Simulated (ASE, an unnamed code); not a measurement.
# How settings change the result for random rock-salt alloy of CaS and PbS (64 atoms), part 2 of 3

Aim: see how far forces, energy, pressure and gap of random rock-salt alloy of CaS and PbS (64 atoms) move when the settings change, and what each change costs. A setting counts as converged where the r.m.s. difference of forces stays under 1 % of the r.m.s. force.

unnamed code; Kohn-Sham DFT, PBE, PAW (set soft_2), plane waves.

The cell: 24 Ca, 32 S and 8 Pb. The host structure and its lattice constant were typed by rule, without a check against the phase diagram. Only the Γ point is sampled in the main run, in a cell whose shortest periodic width is 12 Å. Spin–orbit coupling is left out.

So far. Step 3 (K-mesh 2×2×2): Forces differ from the reference by 24 meV/Å r.m.s., 9.1 % of their size, far over a tolerance of 1 %; the energy by -10 meV/atom, the pressure by -0.21 GPa and the gap by -0.048 eV. It took 2.7 min and 7 cycles; the reference's time can't be set against it, since the two runs asked for unlike analyses. This is the tighter run, so the reference isn't converged in this setting (nor is this run shown to be).

### 5. Functional PBE0

PBE0 mixes in a quarter of exact exchange at all ranges.

This step: Kohn-Sham DFT, PBE0, PAW (set soft_2), plane waves (unnamed code).

input.yaml

```yaml
crystal:
  lattice:
    - [11.503, 0.0, 0.0]
    - [0.0, 11.503, 0.0]
    - [0.0, 0.0, 11.503]
  atoms:
    [... the 64 atom lines of step 2 ...]
kpoints:
  mp_grid: { grid: [1, 1, 1] }
hamiltonian:
  xc: pbe0
scf:
  occupations: { method: fermi_dirac, width: 0.05 }
output:
  forces: true
  stress: true
  populations: intrinsic
  dos:
    method: { smearing: { sigma: 0.1 } }
    de: 0.1
    projected: { site_lists: { Ca: [Ca], Pb: [Pb], S: [S] } }
  eigenvalues: true
```

The run is started by

```console
$ dft run input.yaml --threads 8 --pin off --max-ram 15872MiB --backend cpu --events-out ev --progress --plain --runs-dir out
```

Numbers of over 12 decimals in the logs are rounded to 6 here.

The program printed:

```text
Warning: output.stress: scf.convergence.dr2_threshold = 1e-7 eV (the SCF's general default) is looser than the 1.6e-9 eV advised for a printed stress (1e-10 eV for each atom of the cell: 64, of which 16 are counted). What an SCF threshold leaves in a stress goes as its square root, and in the free energy as the threshold itself, and one threshold admits the most on a small cell: [...]
Warning: output.stress: scf.exx.energy_threshold = 1e-6 eV is looser than the 1.6e-7 eV advised for a stress under a hybrid functional (1e-8 eV for each atom of the cell: 64, of which 16 are counted). Every SCF of the exchange loop can meet its threshold on dr2 while the loop round them stops early: [...]
[...]
Crystal: 64 atoms, lattice volume = 1522.066 Å³
Basis set: ecut = 420 eV, 29711 PW (Γ), exchange–correlation on 160×160×160 points (8 copies of the dense FFT grid, shifted against one another)
Bands: 336, of which v1, the nominal top of the filled ones, is band 272 counted from 1 (271 counted from 0)
Symmetry: 1 space group operations
[...]
k-points: 1
[...]
SCF iter   1: F=—  HF=-167831.858952 eV  |F-HF|=—  |Δ(HF+E_count)|=         —  Δρ=3.24e-3  dr2=2.01e-1  ethr=1.77e-3  ⟨swp⟩=19.0  Hψ=2467  notcnv=0  reapply=1
[...]
iter 5 solved again at ethr=2.27e-8 eV; its pass at ethr=3.19e-7 eV (dr2=1.23e-4 eV) is discarded
SCF iter   5: F=-167831.885806 eV  HF=-167831.885848 eV  |F-HF|=4.14e-5  |Δ(HF+E_count)|=   1.84e-4  Δρ=6.72e-5  dr2=9.68e-5  ethr=2.27e-8  ⟨swp⟩=5.0  Hψ=1497  notcnv=0
eigensolver tolerance schedule: the retry pair's looser diagonalisation over-reported the residual by 0.27 of it (diagonalisation noise at 0.30 of the residual, at the tolerance the schedule requests for it); recorded, not acted on — ethr = c·dr2/N_el stays at c = 1.0e-1
SCF 1 stopped early in 5 iterations: F = -167831.885806 eV  dr2 = 9.68e-5
[...]
Exchange kernel: α = 0.2500, full range, Wigner–Seitz truncation, v(0) = 4534.8728 eV·Å³, q-mesh 1×1×1, nearest image of the exchange supercell L = 11.50 Å, pair-density grid 54×54×54, without the augmentation charges, whose exchange is taken in its separable form (sized by the pseudopotential files, 80×80×80 at the most)
Frozen-core exchange: fock
SCF iter   1: F=—  HF=-167890.092161 eV  |F-HF|=—  |Δ(HF+E_count)|=         —  Δρ=4.02e-3  dr2=3.08e-1  ethr=1.78e-7  ⟨swp⟩=18.0  Hψ=2540  notcnv=0
[...]
SCF iter   6: F=—  HF=-167890.209119 eV  |F-HF|=—  |Δ(HF+E_count)|=   5.34e-4  Δρ=4.48e-5  dr2=1.31e-4  ethr=1.48e-7  ⟨swp⟩=5.0  Hψ=780  notcnv=0
SCF iter   7: F=-167890.209188 eV  HF=-167890.209096 eV  |F-HF|=9.14e-5  |Δ(HF+E_count)|=   2.21e-5  Δρ=1.90e-5  dr2=3.15e-5  ethr=1.90e-8  ⟨swp⟩=5.0  Hψ=849  notcnv=0
SCF 2 stopped early in 7 iterations: F = -167890.209188 eV  dr2 = 3.15e-5
  Residual-converged pass: ⟨swp⟩=5.0  Hψ=987  notcnv=0  max |occ|·‖R‖ = 6.2e-6 eV (tolerance 6.7e-6 eV)  dr2=3.24e-5  dr2_onsite=6.53e-7  max |Δocc| = 1.4e-20
[...]
hybrid outer 1: dexx = +3.010e-1 eV, tail = 2.77e-4 eV
[...]
Frozen-core exchange: fock
SCF iter   1: F=—  HF=-167890.207486 eV  |F-HF|=—  |Δ(HF+E_count)|=         —  Δρ=3.32e-5  dr2=4.11e-5  ethr=2.54e-7  ⟨swp⟩=12.0  Hψ=1114  notcnv=0
[...]
SCF iter   6: F=—  HF=-167890.207504 eV  |F-HF|=—  |Δ(HF+E_count)|=   1.25e-8  Δρ=4.38e-7  dr2=1.94e-8  ethr=9.20e-12  ⟨swp⟩=7.0  Hψ=959  notcnv=0  defer=35
SCF iter   7: F=-167890.207504 eV  HF=-167890.207504 eV  |F-HF|=6.26e-9  |Δ(HF+E_count)|=   7.61e-8  Δρ=5.67e-7  dr2=9.00e-9  ethr=4.29e-12 (applied; sched 1.25e-12)  ⟨swp⟩=9.0  Hψ=1181  notcnv=0  defer=39
SCF 3 converged in 7 iterations: F = -167890.207504 eV  dr2 = 9.00e-9
[...]
hybrid outer 2: dexx = +2.999e-5 eV, tail = 5.04e-8 eV, Δε = 2.86e-3 eV (about 4.31e-5 eV left of the loop's levels), ΔF = 1.21e-2 eV/Å (tail 6.36e-4)
hybrid SCF converged: 2 outer / 14 inner (+5 warm-up), last move |dexx| = 3.00e-5 eV, tail = 5.04e-8 eV
Stability not checked: this state was not tested for a lower state beside it, because the functional holds exact exchange (a hybrid, or Hartree-Fock), whose exchange loop this test does not read (fock_operator; see scf.lower_state_search)
Free energy (F): -167890.207504 eV
Frozen-core exchange: fock
[...]
Internal energy: -167890.207504 eV  (E = F + TS)
E sigma→0 (E₀):  -167890.207504 eV
Fermi energy:    8.119216 eV
[...]
Σ components = -167890.207504   (vs F -167890.207504, Δ=0.00e0)
--- Forces (eV/Å), atoms counted from 1 ---
  atom   1  Ca    -0.03983852    -0.26851824    -0.05107013
  atom   2  S      0.03592904     0.43521448    -0.00302110
  atom   3  Pb     0.10276830    -0.19340777     0.18529786
  atom   4  S     -0.15359652     0.05776067    -0.43255916
[...]
atom  64  S      0.00000245     0.20178453     0.06088929
  max |Σ_I F_I| component: 1.99e-4 eV/Å
--- Stress (GPa, compression-positive) ---
        1.290180      -0.002539      -0.005027
       -0.002539       1.318254       0.002105
       -0.005027       0.002105       1.305376
  P = ⅓ Tr σ = 1.3046 GPa (13.046 kbar)
--- Band table (eV) ---
[...]
--- intrinsic populations: 64 sites ---
  site symbol       q [e]
     0     Ca      8.4414
     1      S      7.3805
     2     Pb     13.5114
[...]
63      S      7.5713
  spilling = 0.000000 (of n_electrons = 544.000000)
```

It took 5.4 min on 8 threads of Arm Neoverse N1, shared host; peak memory 4.1 GiB; 41 min of CPU time.

The program notes that the exchange threshold is loose for the stress and the SCF threshold is loose for the stress.

Forces differ from the reference by 14 meV/Å r.m.s., 5.3 % of their size; the pressure by -0.71 GPa and the gap by +1.5 eV. It took 5.4 min and 19 cycles; the reference's time can't be set against it, since the two runs asked for unlike analyses.

### 6. Accuracy low

The program's preset is set to low. The cutoff stays at 420 eV, so this doesn't test the plane-wave basis.

This step: Kohn-Sham DFT, PBE, PAW (set soft_2), plane waves (unnamed code).

input.yaml, the sections that differ from step 5:

```yaml
hamiltonian:
  xc: pbe
output:
  forces: true
  stress: true
  populations: true
  dos:
    method: { smearing: { sigma: 0.15 } }
    de: 0.1
    projected: { site_lists: { Ca: [Ca], Pb: [Pb], S: [S] } }
  eigenvalues: true
accuracy: low
# crystal, kpoints, scf: as in step 5
```

The program printed:

```text
[...]
Crystal: 64 atoms, lattice volume = 1522.066 Å³
Basis set: ecut = 420 eV, 29711 PW (Γ), exchange–correlation on 160×160×160 points (8 copies of the dense FFT grid, shifted against one another)
Bands: 336, of which v1, the nominal top of the filled ones, is band 272 counted from 1 (271 counted from 0)
Symmetry: 1 space group operations
[...]
k-points: 1
[...]
SCF iter   1: F=—  HF=-167831.946974 eV  |F-HF|=—  |Δ(HF+E_count)|=         —  Δρ=3.24e-3  dr2=1.97e-1  ethr=1.77e-3  ⟨swp⟩=12.0  Hψ=1818  notcnv=0  defer=17
[...]
SCF iter   8: F=-167831.924135 eV  HF=-167831.924135 eV  |F-HF|=7.13e-9  |Δ(HF+E_count)|=   1.89e-7  Δρ=8.74e-7  dr2=2.12e-8  ethr=1.84e-11  ⟨swp⟩=16.0  Hψ=2043  notcnv=0
SCF 1 converged in 8 iterations: F = -167831.924135 eV  dr2 = 2.12e-8
[...]
SCF converged after 8 iterations
Free energy (F): -167831.924135 eV
[...]
Internal energy: -167831.924135 eV  (E = F + TS)
E sigma→0 (E₀):  -167831.924135 eV
Entropy (-TS):   -0.000000 eV (-0.000 meV/atom)
Fermi energy:    8.111553 eV
[...]
--- Forces (eV/Å), atoms counted from 1 ---
  atom   1  Ca    -0.03914200    -0.25546325    -0.04926243
  atom   2  S      0.03423356     0.46800257    -0.00174837
  atom   3  Pb     0.10180017    -0.19103699     0.17192074
  atom   4  S     -0.16334170     0.05813081    -0.46557747
  atom   5  Ca    -0.01042479     0.00405300    -0.23184076
  atom   6  S     -0.05835113    -0.46005349    -0.40081144
  atom   7  Ca     0.11317736     0.09866734     0.00463382
  atom   8  S     -0.15861234     0.13432092    -0.50796310
  atom   9  Pb    -0.22384196    -0.07794119     0.02149900
  atom  10  S      0.79520102    -0.42682604     0.08179988
  atom  11  Ca     0.06206491    -0.03272760    -0.09918274
  atom  12  S      0.18857576    -0.03752647     0.55850660
  atom  13  Ca    -0.07943291    -0.10688954     0.17252007
  atom  14  S      0.06376573     0.05177505     0.48075039
[...]
atom  63  Ca     0.14999644    -0.14025373    -0.00284548
  atom  64  S      0.00354990     0.18716121     0.06115625
  max |Σ_I F_I| component: 9.57e-5 eV/Å
--- Stress (GPa, compression-positive) ---
        2.000875      -0.003275      -0.004969
       -0.003275       2.032737       0.002030
       -0.004969       0.002030       2.017552
  P = ⅓ Tr σ = 2.0171 GPa (20.171 kbar)
--- Band table (eV) ---
[...]
--- Löwdin populations: 64 sites ---
  site symbol       q [e]
     0     Ca      8.4389
     1      S      7.1437
     2     Pb     13.5335
[...]
63      S      7.3108
  spilling = 0.012866 (of n_electrons = 544.000000)
```

It took 17 s on 8 threads; peak memory 1.8 GiB.

Forces differ from the reference by 0 meV/Å r.m.s., 2.0e-4 % of their size. The change had no effect here: energy, forces and cycles are those of the reference.

### 7. All settings compared

Each row is set against the plane-wave reference (Kohn-Sham DFT, PBE, PAW (set soft_2), plane waves; r.m.s. force component 0.262 eV/Å). Energies are set beside the reference only for runs with its functional, potentials and electron count. Times are for 8 threads of Arm Neoverse N1, shared host. The reference's time includes grids, which some other runs skip.

```tsv
run	Δ force, r.m.s. (meV/Å)	share of r.m.s. force (%)	Δ energy (meV/atom)	Δ pressure (GPa)	Δ gap (eV)	cycles	time	host memory (GiB)
reference	-	-	-	-	-	8	20 s	1.8
k-mesh 2×2×2	23.9	9.13	-10.1	-0.210	-0.0475	7	2.7 min	12
JTH PAW set (1800 eV)	2.23	0.850	-	0.0135	0.0079	12	3.4 min	14
functional PBE0	13.8	5.25	-	-0.713	1.54	19	5.4 min	4.1
accuracy low	0	2.0e-4	0	0	0	8	17 s	1.8
```

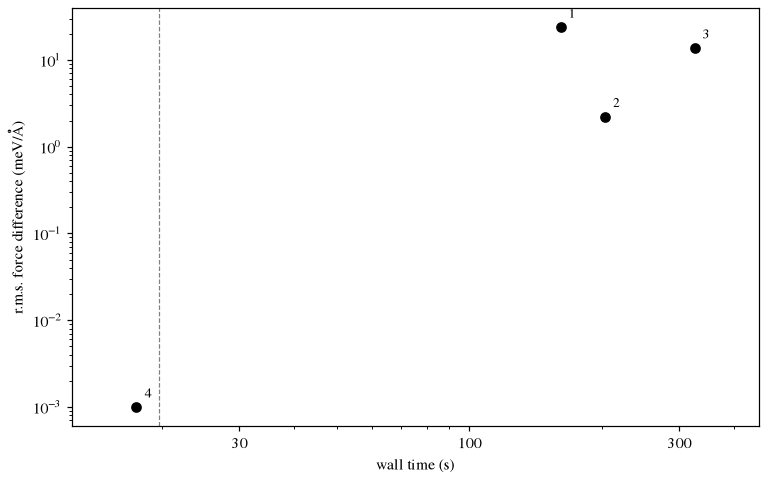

Force difference from the reference against wall time; the dashed line marks the reference's time. Points: 1 k-mesh 2×2×2; 2 JTH PAW set (1800 eV); 3 functional PBE0; 4 accuracy low.

### 8. The reference in detail

With the settings judged, the reference run is read for its physics.

Length of the force by element:

```tsv
element	coordination	atoms	mean length of the force (eV/Å)	spread	least	most
Ca	all	24	0.172	0.0493	0.0627	0.263
Pb	all	8	0.220	0.0786	0.0544	0.340
S	all	32	0.565	0.235	0.0749	1.01
```

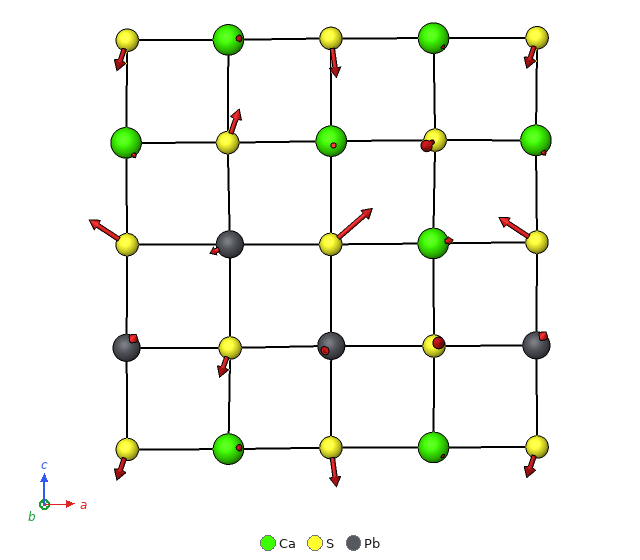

Forces as arrows; the longest in the cell is 1.01 eV/Å. Drawn is a slice 4 Å thick, seen along the normal of the ac plane.

Intrinsic-atomic-orbital charges by element:

```tsv
element	coordination	atoms	mean charge (e)	spread	least	most
Ca	all	24	1.56	0.0172	1.53	1.59
Pb	all	8	0.390	0.0258	0.337	0.416
S	all	32	-1.27	0.168	-1.57	-0.857
```

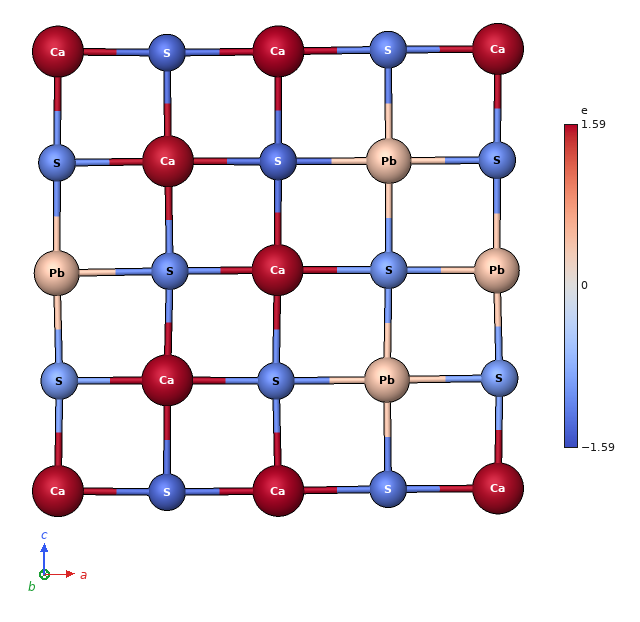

Atoms coloured by intrinsic-atomic-orbital charge. Drawn is a slice 4 Å thick, seen along the normal of the ac plane.

Charge against the make-up of the first shell:

```tsv
Pb neighbours of S	atoms	mean charge (e)
0	3	-1.56
1	16	-1.35
2	8	-1.17
3	4	-1.01
4	1	-0.857
```

Density of states as counts of states in windows of 1 eV (from the Fermi level), total and the larger projections:

```tsv
from (eV)	to (eV)	total	S p	Pb p	Pb s
-10	-9	0.1	0.0	0.0	0.1
-9	-8	11.8	2.7	0.0	7.7
-8	-7	4.1	0.8	0.0	2.6
-7	-6	0.0	0.0	0.0	0.0
-6	-5	1.8	1.2	0.6	0.0
-5	-4	38.6	28.5	5.6	0.1
-4	-3	56.4	47.8	3.0	0.2
-3	-2	79.0	73.2	0.6	0.9
-2	-1	12.3	9.8	0.1	1.5
-1	0	3.9	2.7	0.0	0.9
0	1	3.3	0.0	0.0	0.0
1	2	22.5	0.7	5.6	0.0
2	3	26.2	2.9	9.0	0.1
```

Between -26 and -10 eV lie 288 more states.

The stored curve holds about 496 of the 544 electrons; the rest, give or take the few that broadening carries across the Fermi level, lie in deeper levels below its range.

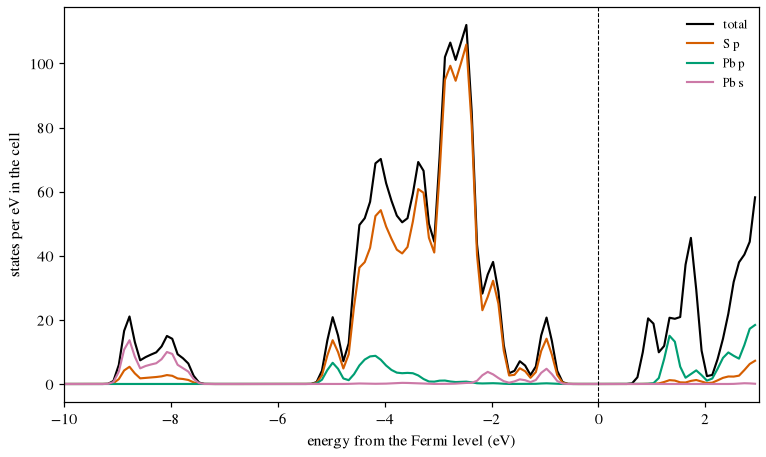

Total and projected density of states, with the broadening of the input.

The levels nearest the highest filled one (over half full), pooled over k-points and spins:

```tsv
level less the highest filled one (eV)	occupation
-0.990	2
-0.949	2
-0.514	2
-0.0816	2
-0.0522	2
0	2
1.90	0
1.90	0
1.91	0
2.26	0
2.30	0
2.32	0
```

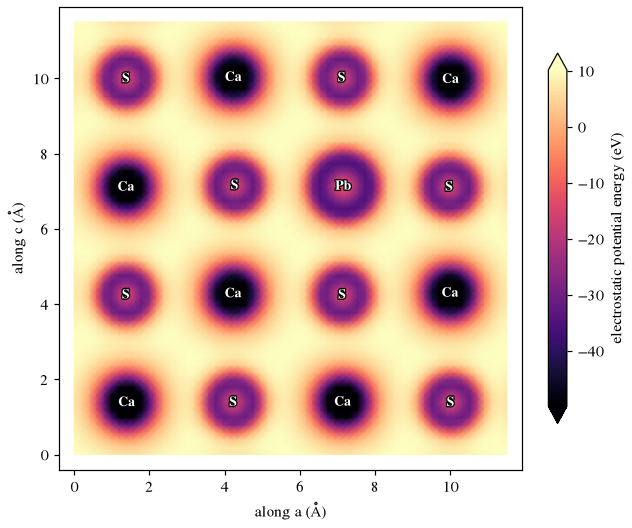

Electrostatic potential energy in the ac plane at fractional y = 0.000, with atoms of Ca and S and Pb within 0.2 Å of it. With pseudopotentials it is smooth inside the atoms' cores, unlike the true potential. The map starts off the cell's origin, so that atoms lie inside it.

[end of part 2 of 3]

[Logs are printed without paths, hosts, clocks, repeated set-up lines and the standing remarks that a program may print on its own settings, such as how far it seeks lower states.]

[Hosts, paths, dates, database ids (printed as entryN), source tags and the programs' standing remarks are cut or masked in the printed files.]
